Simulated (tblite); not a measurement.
# GFN1-xTB run of GeH3SO2F (SMILES [OH][Ge]([OH])([F])[SH])

Aim: the electrostatic solvation energy at fixed shape (ddCOSMO, ε = 80.2) of GeH3SO2F at GFN1-xTB, from 2 runs. Input form: a Python script.

Program for the calculation: tblite 0.8.0.

6 further runs of the same task are left out: 2 that didn't finish, 4 set aside as unsound or not needed.

### 1 Starting point

GeH3SO2F: 8 atoms, total charge 0, spin state singlet. SMILES: `[OH][Ge]([OH])([F])[SH]`. The shape comes from GFN2-xTB, which is rough for such elements, and wasn't checked as a minimum. This is one conformer, not always the lowest.

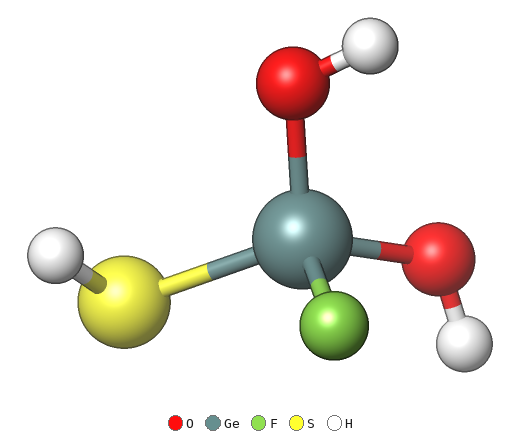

The structure, seen from a chosen angle (oxygen red, germanium teal, fluorine green, sulfur yellow, hydrogen white).

### 2 A calculation of the kind “dissociation” at GFN1-xTB

The input, xtb_job.py:

```python
# GFN1-xTB bond snapping energies
import json
import numpy as np
from tblite.interface import Calculator

symbols = ["O", "Ge", "O", "F", "S", "H", "H", "H"]
numbers = np.array([8, 32, 8, 9, 16, 1, 1, 1])
positions = np.array([  # bohr
    [-0.237973, 3.341792, -0.034563],
    [-0.104199, 0.085831, -0.106599],
    [2.974807, -0.850339, 0.324126],
    [-0.802869, -0.665543, -3.312614],
    [-2.642517, -1.960440, 2.431359],
    [-1.770144, 4.140447, -0.558962],
    [4.223217, 0.090612, -0.585154],
    [-1.640320, -4.182361, 1.842388],
])

def run(atoms, charge, uhf):
    tb = Calculator("GFN1-xTB", numbers[atoms], positions[atoms], charge=charge, uhf=uhf)
    tb.set("verbosity", 0)
    tb.add("spin-polarization", 1.0)
    return tb.singlepoint()

res = run(list(range(len(numbers))), 0, 0)
a, b = [0, 1, 2, 3, 4, 5, 6], [7]  # atoms on either side of the bond
channels = [[0, 1, 0, 1], [1, 0, -1, 0]]  # charge and unpaired electrons of a, then of b
print(f"whole molecule: E = {res.get('energy'):.8f} Eh")
print("fragment a:", " ".join(symbols[i] for i in a), "  fragment b:", " ".join(symbols[i] for i in b))
de = []
for qa, na, qb, nb in channels:
    ea, eb = run(a, qa, na).get("energy"), run(b, qb, nb).get("energy")
    de.append(float(ea + eb - res.get("energy")))
    print(f"a({qa:+d}, {na}) + b({qb:+d}, {nb}): E(a) = {ea:.6f}, E(b) = {eb:.6f} Eh, snapping energy {de[-1] * 27.211386:.3f} eV")
out = {k: np.asarray(res.get(k)).tolist() for k in ("energy", "gradient", "charges", "dipole", "orbital-energies", "orbital-occupations")}
out.update(symbols=symbols, positions=(positions * 0.529177210903).tolist(), snap=de)
json.dump(out, open("results.json", "w"))
```

Launch:

```bash
$ python xtb_job.py
```

The program printed:

```text
whole molecule: E = -21.61520409 Eh
fragment a: O Ge O F S H H   fragment b: H
a(+0, 1) + b(+0, 1): E(a) = -21.008232, E(b) = -0.437242 Eh, snapping energy 4.619 eV
a(+1, 0) + b(-1, 0): E(a) = -20.401064, E(b) = -0.567809 Eh, snapping energy 17.588 eV
```

Run time: 0.8 s. Hardware: 1 thread of Intel Xeon at 2.50GHz (Skylake/Cascade Lake), shared host; peak memory 0.069 GiB.

### 3 A calculation of the kind “dissociation” at GFN1-xTB (ddCOSMO ε = 80.2)

The input, molecule.xyz:

```xyz
8
start geometry
O     -0.125930     1.768400    -0.018290
Ge    -0.055140     0.045420    -0.056410
O      1.574200    -0.449980     0.171520
F     -0.424860    -0.352190    -1.752960
S     -1.398360    -1.037420     1.286620
H     -0.936720     2.191030    -0.295790
H      2.234830     0.047950    -0.309650
H     -0.868020    -2.213210     0.974950
```

The input, calc.py:

```python
import json
import numpy as np
from tblite.interface import Calculator
from tblite.interface import symbols_to_numbers

symbols = list(map(str, np.loadtxt("molecule.xyz", skiprows=2, usecols=0, dtype=str, ndmin=1)))
numbers = np.array(symbols_to_numbers(symbols))
positions = np.loadtxt("molecule.xyz", skiprows=2, usecols=(1, 2, 3), ndmin=2) / 0.5291772

def run(atoms, charge, uhf):
    calc = Calculator("GFN1-xTB", numbers[atoms], positions[atoms], charge=charge, uhf=uhf)
    calc.set("verbosity", 0)
    calc.add("spin-polarization", 1.0)
    calc.add("ddX-solvation", 80.2, "cosmo")
    return calc.singlepoint()

result = run(list(range(len(numbers))), 0, 0)
a, b = [0, 1, 3, 4, 5, 7], [2, 6]  # atoms on either side of the bond
channels = [[0, 1, 0, 1], [1, 0, -1, 0], [-1, 0, 1, 0]]  # charge and unpaired electrons of a, then of b
print(f"whole molecule: E = {result.get('energy'):.8f} Eh")
print("fragment a:", " ".join(symbols[i] for i in a), "  fragment b:", " ".join(symbols[i] for i in b))
de = []
for qa, na, qb, nb in channels:
    ea, eb = run(a, qa, na).get("energy"), run(b, qb, nb).get("energy")
    de.append(float(ea + eb - result.get("energy")))
    print(f"a({qa:+d}, {na}) + b({qb:+d}, {nb}): E(a) = {ea:.6f}, E(b) = {eb:.6f} Eh, snapping energy {de[-1] * 27.211386:.3f} eV")
out = {k: np.asarray(result.get(k)).tolist() for k in ("energy", "gradient", "charges", "dipole", "orbital-energies", "orbital-occupations")}
out.update(symbols=symbols, positions=(positions * 0.529177210903).tolist(), snap=de)
json.dump(out, open("results.json", "w"))
```

Launch:

```bash
$ python calc.py
```

The program printed:

```text
whole molecule: E = -21.62708780 Eh
fragment a: O Ge F S H H   fragment b: O H
a(+0, 1) + b(+0, 1): E(a) = -16.321624, E(b) = -5.089521 Eh, snapping energy 5.876 eV
a(+1, 0) + b(-1, 0): E(a) = -15.926754, E(b) = -5.512591 Eh, snapping energy 5.109 eV
a(-1, 0) + b(+1, 0): E(a) = -16.634315, E(b) = -4.377664 Eh, snapping energy 16.738 eV
```

Wall time 1.4 s (1 thread of Intel Xeon at 2.50GHz (Skylake/Cascade Lake), shared host); peak memory 0.069 GiB.

### 4 Results

Level: GFN1-xTB.

| quantity | value |
| --- | --- |
| gas phase: total energy | -21.61520 Eh |
| gas phase: dipole moment | 0.99 D |
| gas phase: HOMO energy | -12.13 eV |
| gas phase: LUMO energy | -5.83 eV |
| gas phase: HOMO–LUMO gap | 6.30 eV |
| gas phase: largest force on an atom | 0.920 eV/Å |
| ddCOSMO, ε = 80.2: total energy | -21.62709 Eh |
| ddCOSMO, ε = 80.2: dipole moment | 1.09 D |
| ddCOSMO, ε = 80.2: HOMO energy | -11.99 eV |
| ddCOSMO, ε = 80.2: LUMO energy | -5.73 eV |
| ddCOSMO, ε = 80.2: HOMO–LUMO gap | 6.26 eV |
| ddCOSMO, ε = 80.2: largest force on an atom | 1.046 eV/Å |
| energy change from gas to solvent at fixed shape | -0.323 eV |

In words: The solvent model (ddCOSMO, ε = 80.2) lowers the energy by 0.32 eV (−31.2 kJ/mol) at the same shape. It holds the electrostatic part alone, without cavity or dispersion terms. The largest force (ddCOSMO, ε = 80.2) is 1.05 eV/Å: the shape isn't a stationary point for this species at this level. The largest force (gas phase) is 0.92 eV/Å: the shape isn't a stationary point for this species at this level. Mulliken charges (gas phase) run from -0.56 on O1 to +0.71 on Ge2. Mulliken charges (ddCOSMO, ε = 80.2) run from -0.58 on O1 to +0.70 on Ge2.
